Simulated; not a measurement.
# Calculations on BSiNH₇

Part 1: Relaxation

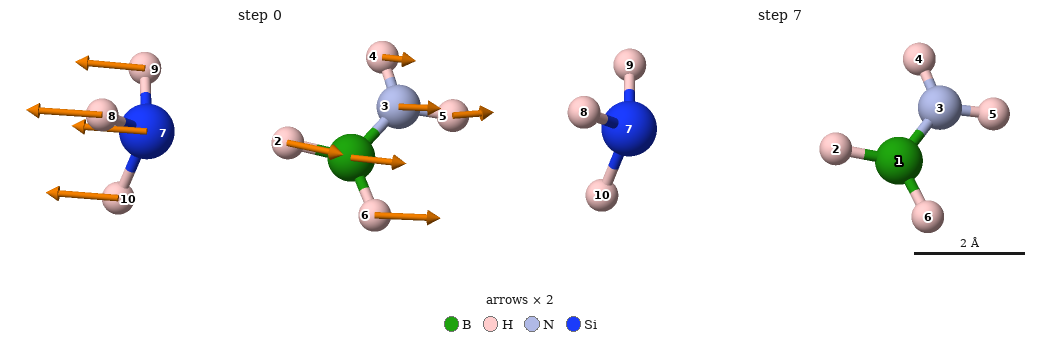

The structure of BSiNH7 (multiplicity 2) before (left) and after (right) a relaxation, at one scale. The orange arrows give the displacements, 2 times their true length.

The picture is a ball-and-stick view, seen at a tilt.

The run was meant to prepare an end point of a later path (reaction) calculation, from a guessed geometry; whether the relaxed structure still is that end point isn't judged here.

All numbers below come from UKS B3LYP/6-31G*.

Input
```yaml
crystal:
  periodic: [false, false, false]
  atoms:
    - { symbol: B, position_ang: [0.054717, 0.100775, -0.259829] }
    - { symbol: H, position_ang: [-0.048864, -0.231064, 0.885109] }
    - { symbol: "N", position_ang: [1.294289, -0.010543, -0.881682] }
    - { symbol: H, position_ang: [2.11866, -0.371835, -0.420281] }
    - { symbol: H, position_ang: [1.461304, 0.257227, -1.842632] }
    - { symbol: H, position_ang: [-0.873923, 0.536326, -0.873676] }
    - { symbol: Si, position_ang: [-0.057798, -0.082828, 3.548322] }
    - { symbol: H, position_ang: [-0.757304, -1.258045, 4.14094] }
    - { symbol: H, position_ang: [1.390647, -0.122241, 3.906579] }
    - { symbol: H, position_ang: [-0.667327, 1.182228, 4.049349] }
magnetization:
  spin_polarized: true
  initial_magnetization: 1
basis:
  gaussian: { orbitals: "6-31G*" }
hamiltonian:
  xc: b3lyp
relax:
  f_tol: 0.03
  max_steps: 50
```

Command:
```bash
dft run input.yaml --threads 1 --pin off --max-ram 2048MiB --backend cpu --events-out ev --progress --plain --runs-dir out
```

> Describe what moved and what it gained.

The largest moves after the best rigid fit, 0.71 Å, are those of Si7 and H8. Largest moves by element: H 0.71 Å, Si 0.70 Å, B 0.52 Å, N 0.39 Å. The energy falls by 1.86 kcal/mol in 7 geometry steps. The largest force component goes from 0.22 to 0.023 eV/Å. The run took 29 s on 1 thread of Arm Neoverse V1, on a shared host, peak memory 0.15 GiB.

Limits of the set-up: the start holds two separate molecules, 2.7 Å apart at their closest, whose relative position is a soft coordinate and is computed without a dispersion correction.

Part 2: Relaxation

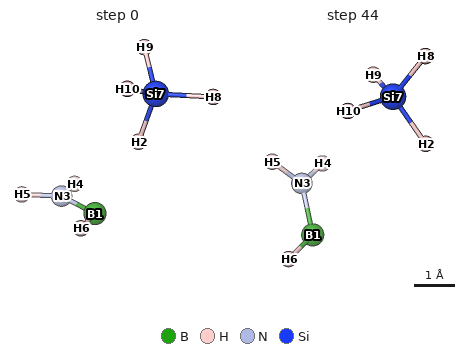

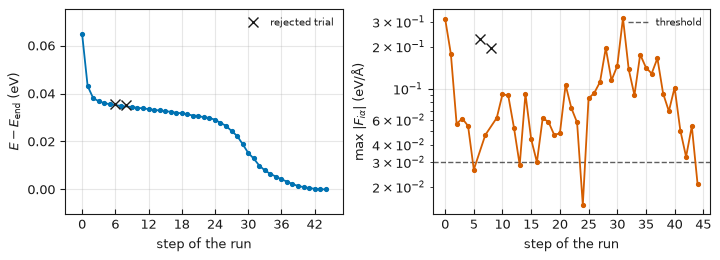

First and last geometry of a relaxation of BSiNH7 (multiplicity 2), with the history of the run. A ball-and-stick model, seen from a free direction.

The run was meant to prepare an end point of a later path (reaction) calculation, from a guessed geometry; whether the relaxed structure still is that end point isn't judged here.

Method: UKS B3LYP/6-31G*. Settings: collinear spin; force threshold 0.03 eV/Å; at most 50 steps.

What do the curves and the structures tell?

It converged. Over 42 accepted moves (44 points after the start) the energy falls by 0.065 eV. Largest force component: 0.32 eV/Å at the start, 0.021 eV/Å at the end. The line search rejected the trial steps at points 6, 8 of the run, counted from 0. The forces were under the threshold at step 5 (counted from 0), but the run went on from there. The largest move after the best rigid fit is that of H2, 1.34 Å. By element the largest moves are H 1.34 Å, B 0.73 Å, N 0.55 Å, Si 0.24 Å. Among the contacts that change: H2–Si7 1.470 → 1.484 Å.

Limits of the set-up: the start holds two separate molecules, 2.4 Å apart at their closest, whose relative position is a soft coordinate and is computed without a dispersion correction.

Part 3: Path

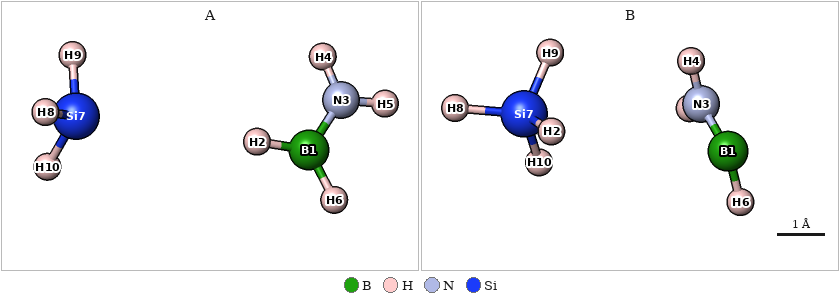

The two relaxed end points of a path for BSiNH$_{7}$ (multiplicity 2), made up at the start of BNH4 and SiH$_{3}$. The picture is a ball-and-stick view, seen at a tilt.

These are results of an electronic-structure code, UKS B3LYP/6-31G*, not measurements.

Settings: 9 movable images; climbing image; force threshold 0.05 eV/Å; iteration limit 60.

Start:
```xyz
10

B     0.0544    0.0907   -0.7781
H    -0.1757   -0.3127    0.3257
N     1.3570    0.0176   -1.2657
H     2.1287   -0.3627   -0.7341
H     1.6253    0.3391   -2.1862
H    -0.8004    0.5539   -1.4767
Si   -0.1082   -0.0967    4.2447
H    -0.8104   -1.2654    4.8443
H     1.3485   -0.1446    4.5538
H    -0.7048    1.1808    4.7244
```

End:
```xyz
10

B     0.0987   -0.0154   -1.2565
H    -0.8090   -1.3133    2.3975
N     1.1994    0.1937   -0.4419
H     1.7958   -0.5548   -0.1116
H     1.5035    1.1095   -0.1196
H    -0.6123    0.8590   -1.6606
Si   -0.0180   -0.3186    3.1638
H    -0.2593   -0.5061    4.6192
H     1.4310   -0.5127    2.8883
H    -0.4154    1.0587    2.7736
```

> Predict the minimum-energy path and its barrier.

Forward barrier 0.93 eV, backward barrier 0.21 eV, with image 5 at the top; the reaction energy is +0.72 eV. Image 2 lies below both ends, at −0.01 eV, which points to an intermediate minimum that so few images don't resolve. A hydrogen atom shifts from one atom to another. Breaking: B1–H2 (1.20 → 1.66 at the top → 3.98 Å). Forming: H2–Si7 (3.93 → 1.62 at the top → 1.48 Å). The band is converged. At the top, the vibrational analysis gives one imaginary mode (682i cm⁻¹), as a transition state must have.

Energies of the converged images:

| image | path (Å) | E (eV) |
| --- | --- | --- |
| 0 | 0.00 | 0.000 |
| 1 | 0.94 | -0.001 |
| 2 | 1.88 | -0.006 |
| 3 | 2.82 | -0.006 |
| 4 | 3.76 | 0.114 |
| 5 | 4.70 | 0.933 |
| 6 | 5.42 | 0.793 |
| 7 | 6.14 | 0.749 |
| 8 | 6.87 | 0.735 |
| 9 | 7.59 | 0.723 |
| 10 | 8.31 | 0.719 |

The geometry at the top of the path:

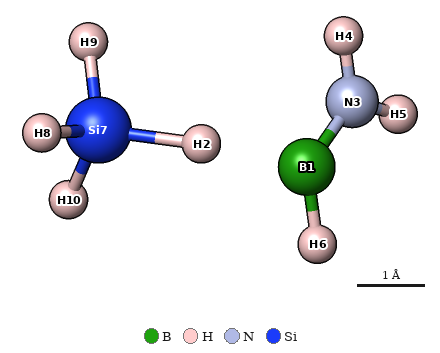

Limits of the set-up: the start holds two separate molecules, 3.9 Å apart at their closest, whose relative position is a soft coordinate and is computed without a dispersion correction.

The run took 6.1 min on 1 thread of Arm Neoverse V1, on a shared host, peak memory 0.16 GiB.
